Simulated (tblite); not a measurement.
# Geometry relaxation, with input and output: TiH$_{4}$O$_{4}$

TiH$_{4}$O$_{4}$, SMILES [OH][Ti]([OH])([OH])[OH], computed with GFN2-xTB geometry optimisation, gas phase (tblite 0.8.0).

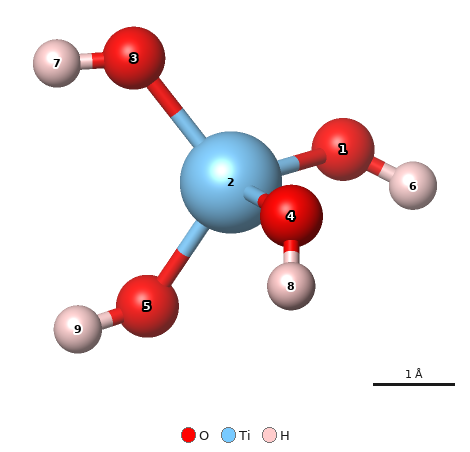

Fig. 1: The input geometry (ball-and-stick view, seen at a tilt; atoms are numbered from 1 in the order of the input). Sticks mark near contacts. Bond lengths as drawn: H–O 0.96 to 0.98 Å and O–Ti 1.92 to 1.97 Å.

Key numbers:

| quantity | value |
| --- | --- |
| outcome | converged |
| total energy | −545.7939 eV |
| hardware | 1 CPU thread, shared host |
| wall time | 0.72 s |
| peak memory | 0.17 GiB |

Input file:
```
{"job": {"kind": "relax", "xc": "GFN2-xTB", "basis": "xTB"}, "charge": 0, "multiplicity": 1}
O      0.333775     1.626846    -1.348661
Ti     0.111800    -0.221554    -0.862451
O     -1.686412    -0.490700    -0.104722
O      1.439744    -0.740037     0.433199
O      0.300184    -1.361100    -2.445796
H      1.198417     2.075215    -1.450640
H     -2.238637    -1.255582    -0.281355
H      2.177835    -1.360205     0.290334
H      0.042523    -2.295658    -2.520232
```

The first line tells a small driver script what to run in tblite; the rest is the geometry in Å.

Launch command:
```bash
OMP_NUM_THREADS=1 python <driver script> task.json out
```

What the program printed:
```
step      E/eV     max force
  0    -544.53787    2.213
  1    -544.74406    1.687
  2    -545.45736    2.009
  3    -545.59363    1.855
  4    -545.64339    0.347
  5    -545.64602    0.155
  6    -545.64720    0.120
  7    -545.65300    0.242
  8    -545.65502    0.256
  9    -545.65752    0.132
 10    -545.65808    0.079
 11    -545.65846    0.074
 12    -545.65912    0.126
 13    -545.66038    0.200
 14    -545.66195    0.203
 15    -545.66317    0.115
 16    -545.66396    0.100
 17    -545.66485    0.119
 18    -545.66708    0.254
 19    -545.67098    0.551
 20    -545.67669    0.615
 21    -545.68830    0.705
 22    -545.69854    0.699
 23    -545.70308    0.783
 24    -545.70519    0.374
 25    -545.71163    0.146
 26    -545.71466    0.250
 27    -545.71945    0.475
 28    -545.72639    0.362
 29    -545.73743    0.113
 30    -545.73808    0.581
 31    -545.74144    0.211
 32    -545.74272    0.092
 33    -545.74350    0.101
 34    -545.74453    0.102
 35    -545.74688    0.144
 36    -545.74936    0.141
 37    -545.75338    0.196
 38    -545.75639    0.418
 39    -545.75784    0.519
 40    -545.76427    0.171
 41    -545.76679    0.150
 42    -545.77120    0.215
 43    -545.77381    0.242
 44    -545.77710    0.193
 45    -545.77912    0.089
 46    -545.77974    0.267
 47    -545.78105    0.118
 48    -545.78171    0.086
 49    -545.78256    0.078
 50    -545.78297    0.078
 51    -545.78336    0.056
 52    -545.78386    0.061
 53    -545.78478    0.083
 54    -545.78584    0.073
 55    -545.78626    0.186
 56    -545.78649    0.099
 57    -545.78696    0.052
 58    -545.78708    0.049
 59    -545.78744    0.072
 60    -545.78764    0.070
 61    -545.78802    0.067
 62    -545.78831    0.075
 63    -545.78896    0.096
 64    -545.78981    0.116
 65    -545.79073    0.107
 66    -545.79133    0.051
 67    -545.79151    0.050
 68    -545.79160    0.062
 69    -545.79170    0.053
 70    -545.79206    0.045
 71    -545.79225    0.056
 72    -545.79265    0.063
 73    -545.79281    0.036
 74    -545.79287    0.015
 75    -545.79289    0.017
 76    -545.79292    0.022
 77    -545.79295    0.028
 78    -545.79299    0.031
 79    -545.79307    0.044
 80    -545.79319    0.056
 81    -545.79333    0.055
 82    -545.79350    0.046
 83    -545.79368    0.030
 84    -545.79380    0.020
 85    -545.79385    0.012
 86    -545.79386    0.009
 87    -545.79386    0.034
 88    -545.79387    0.008
```

Trajectory as extended XYZ (Å, eV, eV/Å), 11 of the 31 frames kept, from step=0 to step=88:
```
9
Properties=species:S:1:pos:R:3:forces:R:3 step=0 energy=-544.53787
O     0.3338    1.6268   -1.3487    0.4420  -1.5580   0.3880
Ti    0.1118   -0.2216   -0.8625   -0.2810  -0.1050  -0.0050
O    -1.6864   -0.4907   -0.1047    2.0350   0.3310  -0.8050
O     1.4397   -0.7400    0.4332   -0.9630   0.1860  -1.4860
O     0.3002   -1.3611   -2.4458   -0.2220   0.8390   1.7330
H     1.1984    2.0752   -1.4506   -0.6190  -0.3620   0.1020
H    -2.2386   -1.2556   -0.2814   -0.0480  -0.0920  -0.0490
H     2.1778   -1.3602    0.2903   -0.4160   0.3460   0.0300
H     0.0425   -2.2957   -2.5202    0.0720   0.4150   0.0910
9
Properties=species:S:1:pos:R:3:forces:R:3 step=9 energy=-545.65752
O     0.3579    1.3977   -1.3179   -0.0140  -0.0290  -0.0180
Ti    0.1097   -0.2608   -0.8709    0.0090   0.1300  -0.0170
O    -1.4680   -0.5124   -0.2160   -0.0360  -0.0570   0.0020
O     1.3136   -0.7313    0.2773   -0.0140  -0.0290  -0.0200
O     0.2879   -1.2703   -2.2629    0.0720  -0.0210   0.0230
H     1.1004    1.9965   -1.4278   -0.0070  -0.0250   0.0120
H    -2.1669   -1.1688   -0.2648   -0.0240   0.0320   0.0310
H     2.0889   -1.2971    0.2782    0.0260  -0.0120  -0.0040
H     0.0558   -2.1763   -2.4854   -0.0130   0.0110  -0.0090
9
Properties=species:S:1:pos:R:3:forces:R:3 step=18 energy=-545.66708
O     0.3254    1.3974   -1.3617    0.0390  -0.1580   0.1050
Ti    0.1129   -0.2681   -0.8724    0.0340   0.2510  -0.0140
O    -1.4560   -0.5524   -0.2404   -0.1120  -0.1220  -0.0790
O     1.3042   -0.7462    0.2859    0.0060   0.1060   0.0390
O     0.3964   -1.2688   -2.2541    0.0120  -0.0270  -0.0350
H     1.0968    1.9687   -1.4129   -0.0230  -0.0310  -0.0010
H    -2.2235   -1.1284   -0.2053    0.0170   0.0710   0.0500
H     2.0893   -1.2959    0.2515    0.0540  -0.0350  -0.0200
H     0.0336   -2.1291   -2.4811   -0.0280  -0.0550  -0.0460
9
Properties=species:S:1:pos:R:3:forces:R:3 step=27 energy=-545.71945
O     0.3292    1.3394   -1.3400   -0.0270   0.2220  -0.0110
Ti    0.1114   -0.2993   -0.8610    0.0420  -0.1670  -0.0430
O    -1.4852   -0.7344   -0.4175   -0.2530  -0.1770   0.1340
O     1.3438   -0.6538    0.3157   -0.0160  -0.0670   0.0210
O     0.5752   -1.3088   -2.2185   -0.2070  -0.2050   0.0060
H     1.0925    1.9211   -1.3953   -0.0280  -0.0530   0.0030
H    -2.3361   -0.9968   -0.0390    0.4110   0.1940  -0.1380
H     2.0690   -1.2714    0.1667   -0.0710   0.0740   0.0250
H    -0.0206   -2.0187   -2.5013    0.1480   0.1790   0.0020
9
Properties=species:S:1:pos:R:3:forces:R:3 step=36 energy=-545.74936
O     0.2554    1.3304   -1.2982    0.0220   0.0200  -0.0520
Ti    0.1269   -0.3448   -0.8799    0.0190  -0.0450  -0.1070
O    -1.4552   -0.8777   -0.4948   -0.0450   0.0200   0.0400
O     1.3069   -0.6203    0.3641    0.0160  -0.0480  -0.0210
O     0.6314   -1.3653   -2.2111   -0.0680  -0.0110   0.0000
H     1.0620    1.8496   -1.3796   -0.0800  -0.0160   0.0120
H    -2.2471   -0.8118    0.0401   -0.0430   0.0380   0.0510
H     2.0281   -1.2241    0.1595    0.0600  -0.0340   0.0780
H    -0.0293   -1.9589   -2.5904    0.1190   0.0760  -0.0010
9
Properties=species:S:1:pos:R:3:forces:R:3 step=45 energy=-545.77912
O     0.1759    1.2778   -1.3214    0.0030   0.0120  -0.0010
Ti    0.1239   -0.4089   -0.9120    0.0470   0.0190   0.0650
O    -1.4708   -0.8679   -0.4495   -0.0360  -0.0310   0.0210
O     1.3060   -0.6595    0.3349   -0.0190   0.0150  -0.0130
O     0.6322   -1.3681   -2.2690    0.0100   0.0010   0.0340
H     0.9606    1.8323   -1.3663   -0.0170   0.0020  -0.0030
H    -2.1949   -0.6330    0.1370    0.0770   0.0110  -0.0420
H     2.0744   -1.2377    0.3357   -0.0310  -0.0040  -0.0050
H     0.0719   -1.9579   -2.7798   -0.0340  -0.0250  -0.0550
9
Properties=species:S:1:pos:R:3:forces:R:3 step=54 energy=-545.78584
O     0.1145    1.2452   -1.3193   -0.0200  -0.0340   0.0060
Ti    0.1289   -0.4486   -0.9240    0.0510   0.0150   0.0290
O    -1.4632   -0.9200   -0.4342   -0.0420   0.0300   0.0480
O     1.2967   -0.6570    0.3411    0.0250  -0.0080  -0.0150
O     0.6168   -1.3999   -2.2823    0.0680   0.0060   0.0260
H     0.8851    1.8185   -1.3597    0.0000   0.0260  -0.0040
H    -2.0763   -0.4886    0.1693    0.0300  -0.0250  -0.0400
H     2.0559   -1.2414    0.4275   -0.0610   0.0090  -0.0140
H     0.1208   -1.9310   -2.9088   -0.0510  -0.0200  -0.0360
9
Properties=species:S:1:pos:R:3:forces:R:3 step=63 energy=-545.78896
O     0.1075    1.2358   -1.3438   -0.0170  -0.0350   0.0230
Ti    0.1403   -0.4476   -0.9160    0.0570   0.0220   0.0220
O    -1.4514   -0.9364   -0.4373   -0.0030   0.0280   0.0280
O     1.3091   -0.6391    0.3535    0.0480  -0.0480  -0.0300
O     0.6497   -1.4209   -2.2544    0.0130  -0.0230  -0.0070
H     0.8594    1.8343   -1.3603    0.0040   0.0300  -0.0060
H    -2.0621   -0.4848    0.1524   -0.0100  -0.0160  -0.0140
H     2.0286   -1.2779    0.4050   -0.0810   0.0510   0.0050
H     0.0982   -1.8862   -2.8893   -0.0110  -0.0080  -0.0210
9
Properties=species:S:1:pos:R:3:forces:R:3 step=72 energy=-545.79265
O     0.1010    1.2130   -1.3749   -0.0180  -0.0070   0.0050
Ti    0.1707   -0.4551   -0.9147    0.0190   0.0100   0.0050
O    -1.4118   -0.9353   -0.3956   -0.0400   0.0220   0.0430
O     1.3562   -0.6309    0.3384    0.0110  -0.0030   0.0020
O     0.6505   -1.4720   -2.2333    0.0130   0.0050   0.0030
H     0.7745    1.8978   -1.3701    0.0190   0.0090   0.0020
H    -2.0506   -0.4474    0.1338    0.0340  -0.0310  -0.0360
H     1.9829   -1.3506    0.4587   -0.0190   0.0130   0.0030
H     0.1058   -1.8423   -2.9327   -0.0190  -0.0180  -0.0250
9
Properties=species:S:1:pos:R:3:forces:R:3 step=81 energy=-545.79333
O     0.1010    1.2232   -1.3670    0.0050   0.0190   0.0010
Ti    0.1701   -0.4490   -0.9174    0.0070   0.0050  -0.0070
O    -1.4036   -0.9388   -0.3841   -0.0360   0.0190   0.0220
O     1.3655   -0.6184    0.3265    0.0420  -0.0340   0.0110
O     0.6425   -1.4572   -2.2460   -0.0150  -0.0130  -0.0190
H     0.7957    1.8882   -1.3662   -0.0140  -0.0180   0.0010
H    -2.0652   -0.4597    0.1241    0.0340  -0.0210  -0.0270
H     1.9755   -1.3494    0.4674   -0.0330   0.0320  -0.0020
H     0.0976   -1.8617   -2.9276    0.0110   0.0110   0.0190
9
Properties=species:S:1:pos:R:3:forces:R:3 step=88 energy=-545.79387
O     0.0842    1.2232   -1.3694    0.0010   0.0000   0.0000
Ti    0.1805   -0.4486   -0.9216    0.0000   0.0000   0.0000
O    -1.3807   -0.9492   -0.3595    0.0030  -0.0020  -0.0030
O     1.3958   -0.6040    0.3062   -0.0040   0.0010  -0.0010
O     0.6355   -1.4593   -2.2534    0.0020   0.0020  -0.0010
H     0.7792    1.8874   -1.3620   -0.0020   0.0010  -0.0010
H    -2.0521   -0.4433    0.1064   -0.0010   0.0010   0.0000
H     1.9414   -1.3704    0.5039    0.0050  -0.0030   0.0050
H     0.0955   -1.8587   -2.9409   -0.0050   0.0000   0.0010
```

Hardware: one thread of Arm Neoverse V1. The machine was shared with other jobs.
